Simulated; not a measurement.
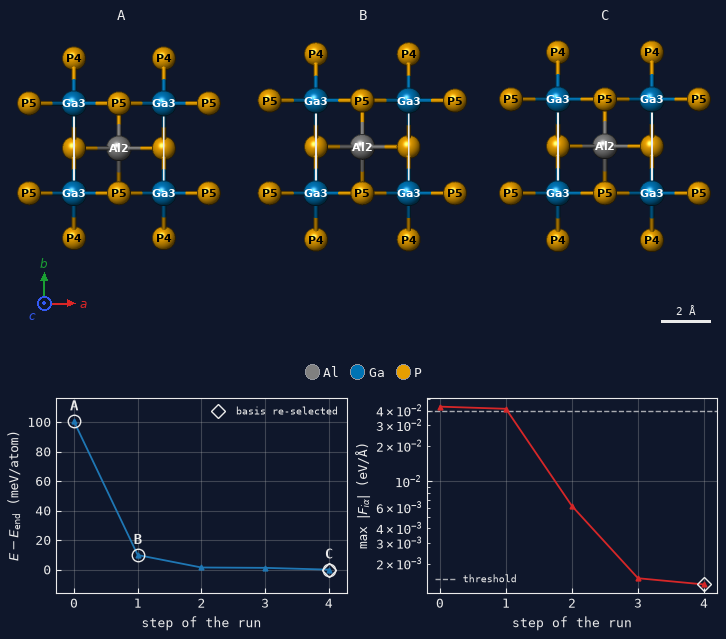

Frames of a relaxation of a crystal of Al2GaP3 (a generated structure, set up in I-4m2) (coarse preliminary run), marked on the history of the run. A ball-and-stick model of the conventional cell (2 times the calculation's cell), seen along the c axis. Lengths and directions refer to the drawn axes.

These are results of an electronic-structure code, DFT PBE, scalar-relativistic, plane waves, PAW, not measurements.

The input:
```yaml
crystal:
  lattice:
    - [-1.8638823, 1.8638823, 7.90778289]
    - [1.8638823, -1.8638823, 7.90778289]
    - [1.8638823, 1.8638823, -7.90778289]
  atoms:
    - { symbol: Al, position: [0.66666667, 0.66666667, 0.0] }
    - { symbol: Al, position: [0.33333333, 0.33333333, 0.0] }
    - { symbol: Ga, position: [0.0, 0.0, 0.0] }
    - { symbol: P, position: [0.41666667, 0.91666667, 0.5] }
    - { symbol: P, position: [0.08333333, 0.58333333, 0.5] }
    - { symbol: P, position: [0.75, 0.25, 0.5] }
basis:
  ecutwfc: 420
kpoints:
  mp_grid: { grid: [6, 6, 6] }
hamiltonian:
  xc: pbe
scf:
  occupations: { method: gaussian, width: 0.1 }
  lower_state_search: "off"
output:
  forces: true
  stress: true
  eigenvalues: true
relax:
  adjacent_minimum: "off"
  f_tol: 0.04
  max_steps: 70
  cell: { stress_tol: 0.4 }
```

Launched with:
```bash
dft run input.yaml --threads 1 --pin off --max-ram 2560MiB --backend cpu --events-out ev --progress --plain --runs-dir out
```

What happens along the run?

The largest moves relative to the cell, 0.006 Å, are those of P4 and P5. P4 goes along −c. Al and Ga stay in place. The volume changes by +13.9 %, with a = b 3.728 → 3.896 Å (+4.5 %), c 15.816 → 16.489 Å (+4.3 %). Near-neighbour distances that change, for instance: Ga3–P4 2.283 → 2.387 Å, Al1–P5 2.283 → 2.380 Å. The space group stays I-4m2 (No. 119). After 3 accepted moves (4 points after the start) the energy has fallen by 100 meV per atom. The largest force component goes from 0.043 to 0.0013 eV/Å. The pressure goes from 14.01 to 0.12 GPa. The SCF was repeated once at an unchanged geometry on a basis and grid sized afresh for the cell, which shifted the energy by 1.2 meV per atom at most. Energy changes below include the shifts from bases selected anew. From step 0 to 1: volume +9.4 %, energy −90.5 meV per atom. From step 1 to 4: volume +4.1 %, energy −9.9 meV per atom.

Cost: the PBE cell relaxation behind this (6 atoms in its input) needed 23 s of wall time on one thread of Intel Xeon 6975P-C (Granite Rapids), with a peak memory of 0.43 GiB. The host was shared with other jobs. The program was a development build.
